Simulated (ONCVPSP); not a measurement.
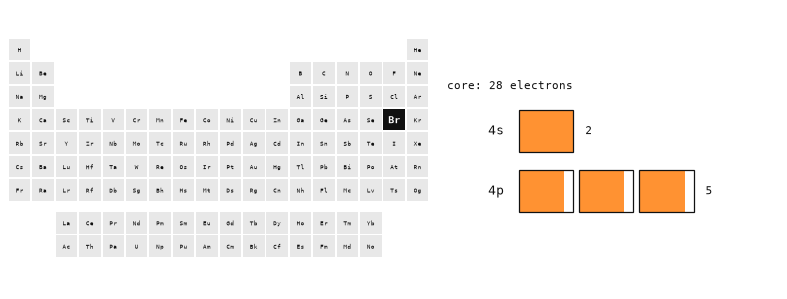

*Left, the place of bromine in the periodic table; right, the valence shells of the reference configuration: a box for each of the 2l + 1 orbitals, shaded by the share of the shell that is filled, with the electron count at the right.*

# Pseudopotential generation for Br

Bromine (Br, Z = 35), core [Ar] 3d10, reference valence 4s2 4p5, valence charge 7. Level asked for: ONCV potential, PBE, scalar-relativistic, made with ONCVPSP 4.0.1.

The input:
```
# ATOM AND REFERENCE CONFIGURATION
# atsym  z   nc   nv     iexc    psfile
  Br 35.00    6    2        4      upf
#
#   n    l    f
    1    0    2.00
    2    0    2.00
    2    1    6.00
    3    0    2.00
    3    1    6.00
    3    2   10.00
    4    0    2.00
    4    1    5.00
#
# PSEUDOPOTENTIAL AND OPTIMIZATION
# lmax
    2
#
#   l,   rc,      ep,       ncon, nbas, qcut
    0    1.25    0.00    5    8    4.80
    1    1.45    0.00    3    7    5.30
    2    1.15    0.02    4    7    7.90
#
# LOCAL POTENTIAL
# lloc, lpopt,  rc(5),   dvloc0
    2    5    1.15    0.00
#
# VANDERBILT-KLEINMAN-BYLANDER PROJECTORs
# l, nproj, debl
    0    1    2.50
    1    3    3.30
    2    0    1.70
#
# MODEL CORE CHARGE
# icmod, fcfact, rcfact
    1    0.45    0.00
#
# LOG DERIVATIVE ANALYSIS
# epsh1, epsh2, depsh
   -2.00    5.00    0.02
#
# OUTPUT GRID
# rlmax, drl
    6.00    0.01
#
# TEST CONFIGURATIONS
# ncnf
    4
# nvcnf
#   n    l    f
    2
    4    0    2.00
    4    1    4.00
#
    2
    4    0    2.00
    4    1    3.00
#
    2
    4    0    2.00
    4    1    2.00
#
    2
    4    0    1.00
    4    1    6.00
#
```

Hardware: 1 CPU thread, shared host.

Launched with:
```bash
oncvpsp.x < Br.dat > Br.out
```

The program's output (extracts):
```
ONCVPSP  (Optimized Norm-Conservinng Vanderbilt PSeudopotential)
scalar-relativistic version 4.0.1

#   n    l    f        energy (Ha)
    1    0    2.00    -4.8943222E+02
    2    0    2.00    -6.3690277E+01
    2    1    6.00    -5.6173473E+01
    3    0    2.00    -8.7490983E+00
    3    1    6.00    -6.3757134E+00
    3    2   10.00    -2.4518416E+00
    4    0    2.00    -7.3992800E-01
    4    1    5.00    -2.8883916E-01

Reference configufation results
  iterations    24
  all-electron total energy (Ha)   -2.60641272D+03

Begin loop to  construct optimized pseudo wave functions
and semi-local pseudopoentials for all angular momenta

Calculating optimized projector #   1

 for l=   0

    Fraction of norm inside rc  0.246291
    Optimizing pswf for qcut=   4.80 a_B^-1,  ecut=  11.54 Ha
    Residual kinetic energy error=  1.54D-02 Ha

    Energy error per electron        Cutoff
         Ha          eV             Ha
         0.01000     0.27211       35.40
         0.00100     0.02721       94.53
         0.00010     0.00272      110.75
         0.00001     0.00027      125.13

   Wellstate for l =  1  n =  6
     eigenvalue =   3.0112
     asymptotic potential =   3.5112
     half-point radius =  3.2309

   Wellstate for l =  1  n =  7
     eigenvalue =   6.3112
     asymptotic potential =   6.8112
     half-point radius =  2.9970

Calculating optimized projector #   1

 for l=   1

    Fraction of norm inside rc  0.225839
    Optimizing pswf for qcut=   5.29 a_B^-1,  ecut=  13.97 Ha
    Residual kinetic energy error=  3.32D-04 Ha

    Energy error per electron        Cutoff
         Ha          eV             Ha
         0.01000     0.27211        4.00
         0.00100     0.02721       11.82
         0.00010     0.00272       23.93
         0.00001     0.00027       69.81

Calculating optimized projector #   2

 for l=   1

    Fraction of norm inside rc  0.098199
    Optimizing pswf for qcut=   5.29 a_B^-1,  ecut=  13.97 Ha
    Residual kinetic energy error=  1.85D-03 Ha

    Energy error per electron        Cutoff
         Ha          eV             Ha
         0.01000     0.27211       10.42
         0.00100     0.02721       17.05
         0.00010     0.00272       99.84
         0.00001     0.00027      177.31

Calculating optimized projector #   3

 for l=   1

    Fraction of norm inside rc  0.065557
    Optimizing pswf for qcut=   5.29 a_B^-1,  ecut=  13.97 Ha
    Residual kinetic energy error=  3.07D-02 Ha

    Energy error per electron        Cutoff
         Ha          eV             Ha
         0.01000     0.27211       26.97
         0.00100     0.02721      113.30
         0.00010     0.00272      150.71

   Wellstate for l =  2  n =  4
     eigenvalue =   0.0200
     asymptotic potential =   0.5200
     half-point radius = 87.3667

Calculating optimized projector #   1

 for l=   2

    Fraction of norm inside rc  0.000010
    Optimizing pswf for qcut=   7.91 a_B^-1,  ecut=  31.27 Ha

optimize: ERROR ps0norm > uunorm, code will stop
```

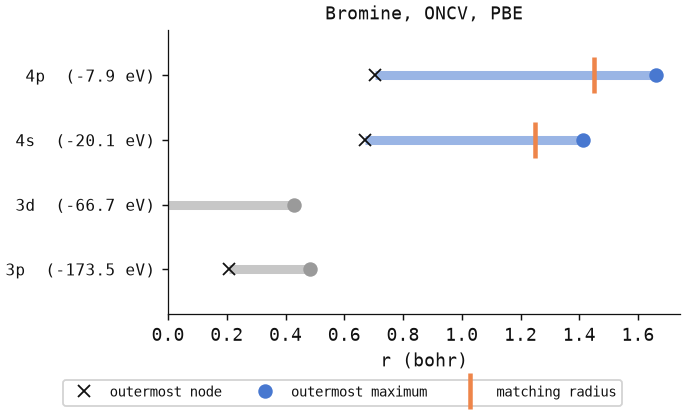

*Outer shells of the all-electron reference atom: each bar runs from the outermost node (or the nucleus) to the outermost maximum of u(r); the tick is the radius chosen for the pseudo-wave. Shells without a tick have no pseudo-wave of their own. Levels, nodes and maxima are from ld1.x, scalar-relativistic.*

- Radii against the shells: 4s: 1.25 bohr, between node and maximum; 4p: 1.45 bohr, between node and maximum.

Outcome:

```
 quantity                value
  outcome  ended with an error
wall time                1.4 s
```

Diagnosis:

The generator stopped with the message “optimize: ERROR ps0norm > uunorm, code will stop”. In words: the continuity conditions at rc already need more norm inside rc than the all-electron wave has, so norm conservation cannot be met. It was at work on the d channel when it stopped.
